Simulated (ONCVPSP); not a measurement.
## Cu: pseudopotential generation

Copper (Cu, Z = 29), core [Ne] 3s2, reference valence 3p6 3d10 4s1, valence charge 17. Computed at this level: ONCV potential, BLYP, scalar-relativistic, made with ONCVPSP 4.0.1.

The input:
```
# ATOM AND REFERENCE CONFIGURATION
# atsym  z   nc   nv     iexc    psfile
  Cu 29.00    4    3  -106131      upf
#
#   n    l    f
    1    0    2.00
    2    0    2.00
    2    1    6.00
    3    0    2.00
    3    1    6.00
    3    2   10.00
    4    0    1.00
#
# PSEUDOPOTENTIAL AND OPTIMIZATION
# lmax
    2
#
#   l,   rc,      ep,       ncon, nbas, qcut
    0    2.00    0.00    4    9    3.90
    1    1.15    0.00    3    6   14.10
    2    0.95    0.00    4    8   13.60
#
# LOCAL POTENTIAL
# lloc, lpopt,  rc(5),   dvloc0
    4    4    0.75    5.50
#
# VANDERBILT-KLEINMAN-BYLANDER PROJECTORs
# l, nproj, debl
    0    2    2.70
    1    2    3.90
    2    2    3.20
#
# MODEL CORE CHARGE
# icmod, fcfact, rcfact
    3    4.75    1.15
#
# LOG DERIVATIVE ANALYSIS
# epsh1, epsh2, depsh
   -4.00    5.00    0.02
#
# OUTPUT GRID
# rlmax, drl
    6.00    0.01
#
# TEST CONFIGURATIONS
# ncnf
    4
# nvcnf
#   n    l    f
    3
    3    1    6.00
    3    2   10.00
    4    0    0.00
#
    3
    3    1    6.00
    3    2    9.00
    4    0    0.00
#
    3
    3    1    6.00
    3    2    8.00
    4    0    0.00
#
    3
    3    1    6.00
    3    2    9.00
    4    0    2.00
#
```

Launched with:
```bash
oncvpsp.x < Cu.dat > Cu.out
```

Output (extracts):
```
ONCVPSP  (Optimized Norm-Conservinng Vanderbilt PSeudopotential)
scalar-relativistic version 4.0.1

#   n    l    f        energy (Ha)
    1    0    2.00    -3.2537190E+02
    2    0    2.00    -3.9053501E+01
    2    1    6.00    -3.3715244E+01
    3    0    2.00    -4.2076803E+00
    3    1    6.00    -2.6467283E+00
    3    2   10.00    -1.8404156E-01
    4    0    1.00    -1.7091160E-01

Reference configufation results
  iterations    49
  all-electron total energy (Ha)   -1.65520916D+03

Begin loop to  construct optimized pseudo wave functions
and semi-local pseudopoentials for all angular momenta

   Wellstate for l =  0  n =  6
     eigenvalue =   2.5291
     asymptotic potential =   3.0291
     half-point radius =  3.7493

Calculating optimized projector #   1

 for l=   0

    Fraction of norm inside rc  0.233995
    Optimizing pswf for qcut=   3.90 a_B^-1,  ecut=   7.61 Ha
    Residual kinetic energy error=  5.93D-05 Ha

    Energy error per electron        Cutoff
         Ha          eV             Ha
         0.01000     0.27211        3.36
         0.00100     0.02721        5.45
         0.00010     0.00272        7.29
         0.00001     0.00027       20.45

Calculating optimized projector #   2

 for l=   0

    Fraction of norm inside rc  0.126406
    Optimizing pswf for qcut=   3.90 a_B^-1,  ecut=   7.61 Ha
    Residual kinetic energy error=  1.02D-03 Ha

    Energy error per electron        Cutoff
         Ha          eV             Ha
         0.01000     0.27211        6.43
         0.00100     0.02721        7.62
         0.00010     0.00272       14.81
         0.00001     0.00027       69.82

   Wellstate for l =  1  n =  5
     eigenvalue =   1.2533
     asymptotic potential =   1.7533
     half-point radius =  3.7982

Calculating optimized projector #   1

 for l=   1

    Fraction of norm inside rc  0.896029
    Optimizing pswf for qcut=  14.09 a_B^-1,  ecut=  99.20 Ha
    Residual kinetic energy error=  4.48D-09 Ha

    Energy error per electron        Cutoff
         Ha          eV             Ha
         0.01000     0.27211       36.58
         0.00100     0.02721       47.03
         0.00010     0.00272       56.01
         0.00001     0.00027       63.43

Calculating optimized projector #   2

 for l=   1

    Fraction of norm inside rc  0.035090
    Optimizing pswf for qcut=  14.09 a_B^-1,  ecut=  99.20 Ha
    Residual kinetic energy error=  1.09D-09 Ha

    Energy error per electron        Cutoff
         Ha          eV             Ha
         0.01000     0.27211       26.59
         0.00100     0.02721       37.72
         0.00010     0.00272       47.88
         0.00001     0.00027       56.45

   Wellstate for l =  2  n =  5
     eigenvalue =   3.0160
     asymptotic potential =   3.5160
     half-point radius =  2.8339

Calculating optimized projector #   1

 for l=   2

    Fraction of norm inside rc  0.561637
    Optimizing pswf for qcut=  13.62 a_B^-1,  ecut=  92.75 Ha
    Residual kinetic energy error=  4.01D-04 Ha

    Energy error per electron        Cutoff
         Ha          eV             Ha
         0.01000     0.27211       74.20
         0.00100     0.02721       86.89
         0.00010     0.00272      219.46
         0.00001     0.00027      437.46

Calculating optimized projector #   2

 for l=   2

    Fraction of norm inside rc  0.057599
    Optimizing pswf for qcut=  13.62 a_B^-1,  ecut=  92.75 Ha
    Residual kinetic energy error=  3.27D-04 Ha

    Energy error per electron        Cutoff
         Ha          eV             Ha
         0.01000     0.27211       70.06
         0.00100     0.02721       85.81
         0.00010     0.00272      122.37
         0.00001     0.00027      273.41

Construct Vanderbilt / Kleinmman-Bylander projectors

B matrix Hermiticity error, ll=   0
   1   2   -1.1177E-04

  Orthonormal projector coefficients  8.2043E+00  5.8911E-01

B matrix Hermiticity error, ll=   1
   1   2   -4.3286E-04

  Orthonormal projector coefficients -1.5871E+00  9.1644E-01

B matrix Hermiticity error, ll=   2
   1   2   -3.7834E-04

  Orthonormal projector coefficients -1.9314E+01 -5.0460E+00

Model core correction analysis
  based on d2Exc/dn_idn_j

d2excae - all-electron derivatives

   -3.765031D-02   -2.664859D-02   -2.095159D-03
   -2.664878D-02   -2.369405D-02   -6.909651D-03
   -2.095024D-03   -6.907977D-03   -2.902898D-02

d2excps - pseudofunction derivatives with no core correction

   -4.254411D-02   -3.233572D-02   -1.704875D-03
   -3.233601D-02   -2.755551D-02   -6.889819D-03
   -1.704727D-03   -6.888124D-03   -2.922531D-02

rms 2nd derivative error    3.397580E-03

rmatch, rhocmatch    0.3628   68.4040

Teter function model core charge with specified parameters

d2excps - pseudofunction derivatives with core correction

   -4.125297D-02   -3.203642D-02   -1.705523D-03
   -3.203667D-02   -2.761136D-02   -6.890540D-03
   -1.705374D-03   -6.888846D-03   -2.922531D-02

rms 2nd derivative error    3.104215E-03

Pseudoatom total energy -149.015592

Diagnostic tests using Vanderbilt-Kleinman-Bylander pseudopotentials
  1 or more projectors used as specified by nproj input data

   l    rcore       rmatch      e in        delta e   norm test  slope test

   0   2.0074023   2.0683513  -0.1709116  -0.0000002   1.0000319   1.0000167
   0   2.0074023   2.0683513   2.5290884   0.0000077   1.0001770   1.0001770

   1   1.1508592   1.1858018  -2.6467283   0.0000110   1.0002011   1.0002177
   1   1.1508592   1.1858018   1.2532717   0.0001007   1.0003648   1.0003648

   2   0.9503571   0.9792120  -0.1840416   0.0000006   1.0001366   1.0001350
   2   0.9503571   0.9792120   3.0159585   0.0000006   1.0004369   1.0004369

 Testing for bound ghosts
   n   l    E NL Schr. Eq   E Basis Diag.   E Cutoff

       0                       -0.737484     86.00  WARNING - GHOST(-)
   1   0       -0.170912       -0.157007     86.00

   2   1       -2.646717       -2.646635    117.47

   3   2       -0.184041       -0.151525    380.96

 Testing for highly-localized positive-energy ghosts
       l    <radius>/rc     E Basis Diag.   E Cutoff

Test configuration 0

   n   l     f        eae           eps        diff
   1   0  2.0000 -325.37190320
   2   0  2.0000  -39.05350137
   2   1  6.0000  -33.71524407
   3   0  2.0000   -4.20768032
   3   1  6.0000   -2.64672832   -2.64671727    1.10D-05
   3   2 10.0000   -0.18404156   -0.18404092    6.34D-07
   4   0  1.0000   -0.17091160   -0.17091182   -2.17D-07

    Total energies and differences
      AE_ref= -1.65520916D+03  AE_tst= -1.65520916D+03  dif=  0.00D+00
      PS_ref= -1.49015592D+02  PS_tst= -1.49015592D+02  dif=  5.68D-14
      PSP excitation error= -5.68D-14

Test configuration 1

   n   l     f        eae           eps        diff
   1   0  2.0000 -325.69308777
   2   0  2.0000  -39.36526773
   2   1  6.0000  -34.02782829
   3   0  2.0000   -4.52800291
   3   1  6.0000   -2.96808945   -2.96614223    1.95D-03
   3   2 10.0000   -0.50424487   -0.50349589    7.49D-04

    Total energies and differences
      AE_ref= -1.65520916D+03  AE_tst= -1.65490495D+03  dif=  3.04D-01
      PS_ref= -1.49015592D+02  PS_tst= -1.48711009D+02  dif=  3.05D-01
      PSP excitation error= -3.68D-04

Test configuration 2

   n   l     f        eae           eps        diff
   1   0  2.0000 -326.31763129
   2   0  2.0000  -40.00202348
   2   1  6.0000  -34.66317353
   3   0  2.0000   -5.14956587
   3   1  6.0000   -3.58469501   -3.58272081    1.97D-03
   3   2  9.0000   -1.08987492   -1.08829652    1.58D-03

    Total energies and differences
      AE_ref= -1.65520916D+03  AE_tst= -1.65411925D+03  dif=  1.09D+00
      PS_ref= -1.49015592D+02  PS_tst= -1.47926452D+02  dif=  1.09D+00
      PSP excitation error=  7.74D-04

Test configuration 3

psatom: WARNING lschvkbb convergence error n,l,iter=   3   2   3
ea(ii),et,emin,emax -1.840409E-01 -2.024450E-01 -2.024450E-01 -2.024450E-01
run_config: WARNING for fully non-local PS atom, stg. 1
 WARNING no output for configuration 4

Test configuration 4

   n   l     f        eae           eps        diff
   1   0  2.0000 -325.56070095
   2   0  2.0000  -39.26342922
   2   1  6.0000  -33.92304157
   3   0  2.0000   -4.39944786
   3   1  6.0000   -2.83391195   -2.83901222   -5.10D-03
   3   2  9.0000   -0.34645003   -0.34951805   -3.07D-03
   4   0  2.0000   -0.21252435   -0.21141689    1.11D-03

    Total energies and differences
      AE_ref= -1.65520916D+03  AE_tst= -1.65513923D+03  dif=  6.99D-02
      PS_ref= -1.49015592D+02  PS_tst= -1.48944003D+02  dif=  7.16D-02
      PSP excitation error= -1.65D-03
```

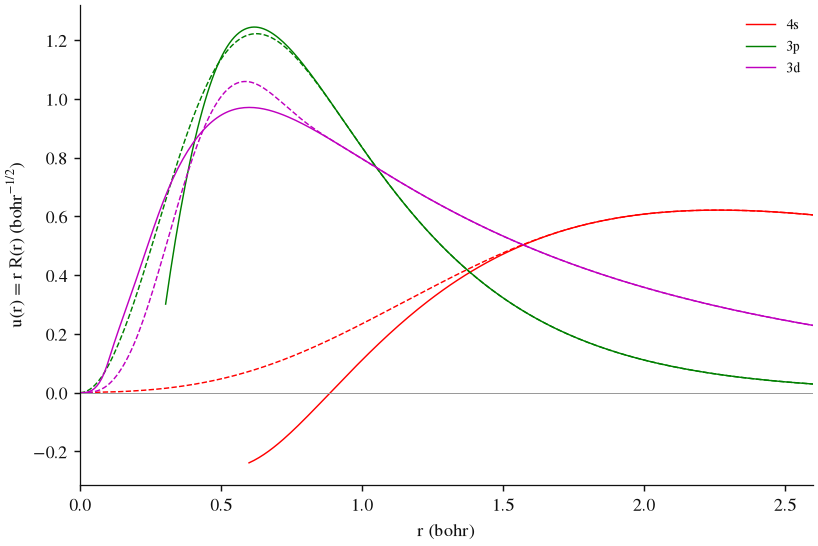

Fig. 1: All-electron valence functions (solid) with their pseudo partners (dashed). The innermost oscillations of some all-electron curves aren't drawn. Reference configuration 3p6 3d10 4s1.

- Matching radii: 4s at 2.00 bohr; 3p at 1.15 bohr; 3d at 0.95 bohr. The curves merge smoothly, so the plot gives these only roughly.
- Nodes of the pseudo-waves: 4s has no node; 3p has no node; 3d has no node. The potential isn't sound: its ghost test gives GHOST(-) flagged for s at -20.1 eV; no localised positive-energy state flagged.

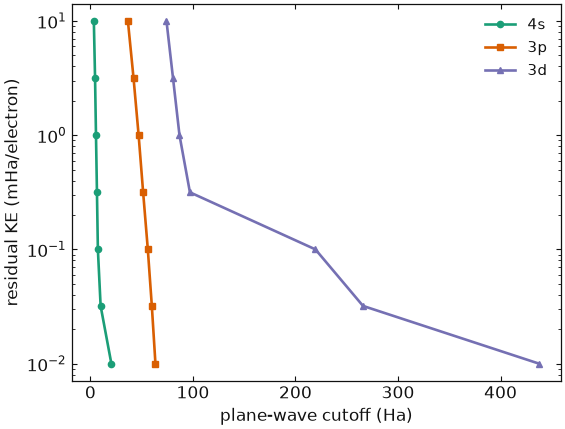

Fig. 2: Residual kinetic energy of the pseudo-waves (the first of each channel, and further valence shells) beyond the plane-wave cutoff, as the generator prints it.

- Cutoffs for 1 mHa per electron: 3d: 87 Ha; 3p: 47 Ha; 4s: 5.5 Ha.
- Hardest wave at 1 mHa per electron: 3d, with rc = 0.95 bohr and qcut = 13.6 1/bohr. The optimisation minimises, but can't always remove, the kinetic energy above qcut²/2 = 92.5 Ha, and a larger rc would as a rule soften the wave at some cost in transferability.
- Cutoffs for the occupied states: 87 Ha for 1 mHa and 219 Ha for 0.1 mHa per electron. The first is set by 3d.

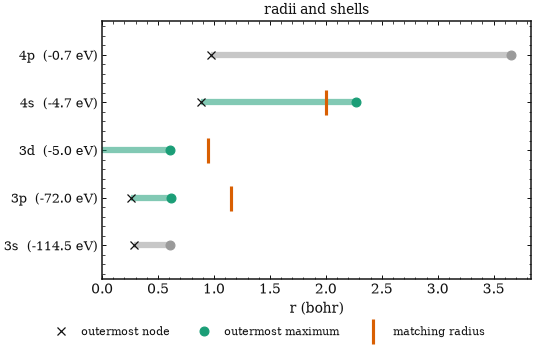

Fig. 3: Outer shells of the all-electron reference atom: each bar runs from the outermost node (or the nucleus) to the outermost maximum of u(r); the tick is the radius chosen for the pseudo-wave. Shells without a tick have no pseudo-wave of their own. Levels, nodes and maxima are from ld1.x, scalar-relativistic.

- Radii against the shells: 3p: 1.15 bohr, outside the maximum; 3d: 0.95 bohr, outside the maximum; 4s: 2.00 bohr, between node and maximum.

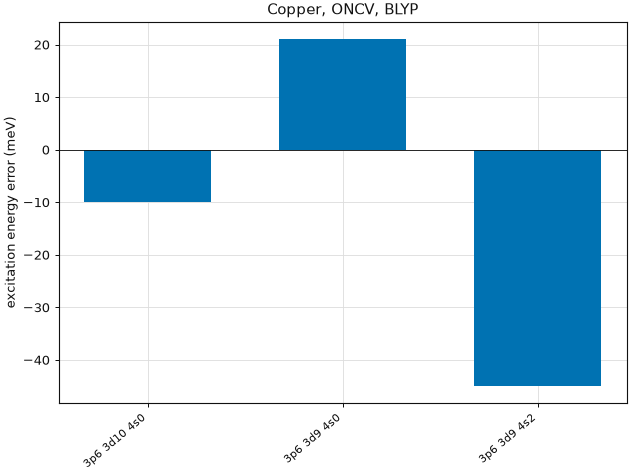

Fig. 4: Errors, all-electron minus pseudo, of the energies of valence configurations relative to the unpolarised reference 3p6 3d10 4s1. Not all tests gave a result: 1 of 4 tests not solved.

- Worst configuration: 3p6 3d9 4s2 (neutral): the error is -45 meV on an all-electron energy of +1.90 eV relative to the reference, or 2.4 %.
- Errors in meV: 3p6 3d10 4s0: -10; 3p6 3d9 4s0: +21; 3p6 3d9 4s2: -45.

Key numbers:

- outcome: generated, with a ghost state
- cutoffs needed: 87 Ha and 219 Ha (the cutoffs at which the residual kinetic energy of the hardest occupied pseudo-wave falls to 1 and 0.1 mHa per electron)
- ghost test: GHOST(-) flagged for s at -20.1 eV; no localised positive-energy state flagged
- configuration tests: 1 of 4 tests not solved
- rms error of d²Exc/dni dnj: 3.40 mHa without and 3.10 mHa with the model core
- largest excitation error among the tests solved: -45 meV (all-electron minus pseudo) for 3p6 3d9 4s2
- range over which the phases arctan(r R′/R) at the test radius agree within 0.05 rad (a looser test near the poles than one of phase shifts): s: between about -0.7 and 4.2 Ha; p: over the whole range computed; d: over the whole range computed; f: not judged, local potential alone
- hardware: 1 CPU thread, shared host
- wall time: 4.7 s

Notes:

The potential has a bound ghost state, so it can't be used as it stands. Warnings of the program, in the generation or the tests: psatom: WARNING lschvkbb convergence error n,l,iter= 3 2 3.
